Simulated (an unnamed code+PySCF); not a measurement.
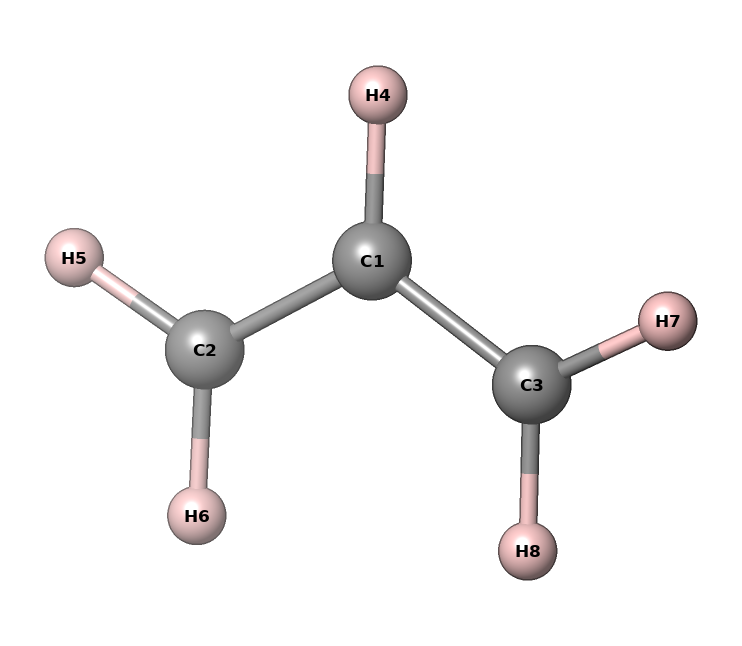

Source: calculation with the unnamed code+PySCF.

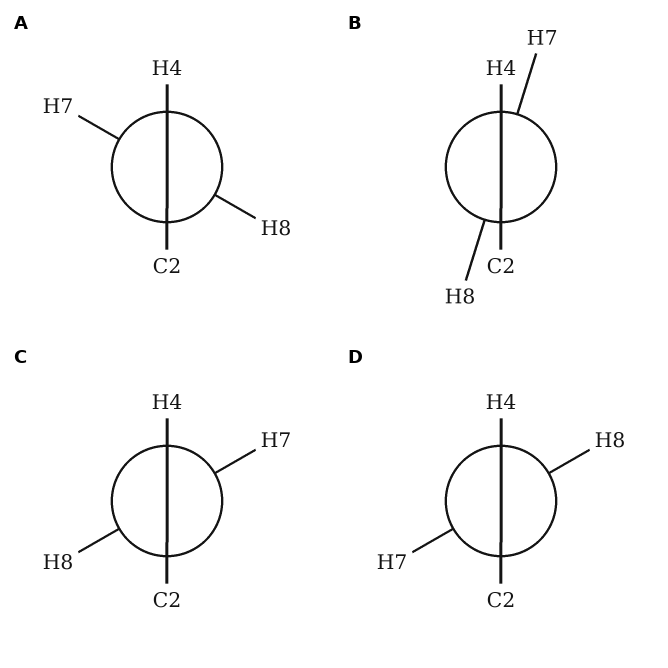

Atoms fade into the background with distance from the viewer. Bonds that would overlap in a projection are set slightly apart. The species has charge +1 and is a spin singlet. Geometry: a fixed input geometry, not necessarily a minimum.

Which Newman projection shows the view along C1–C3, with C1 in front?

Answer. B. The torsion angle C2–C1–C3–H7 is 180°, antiperiplanar (anti).
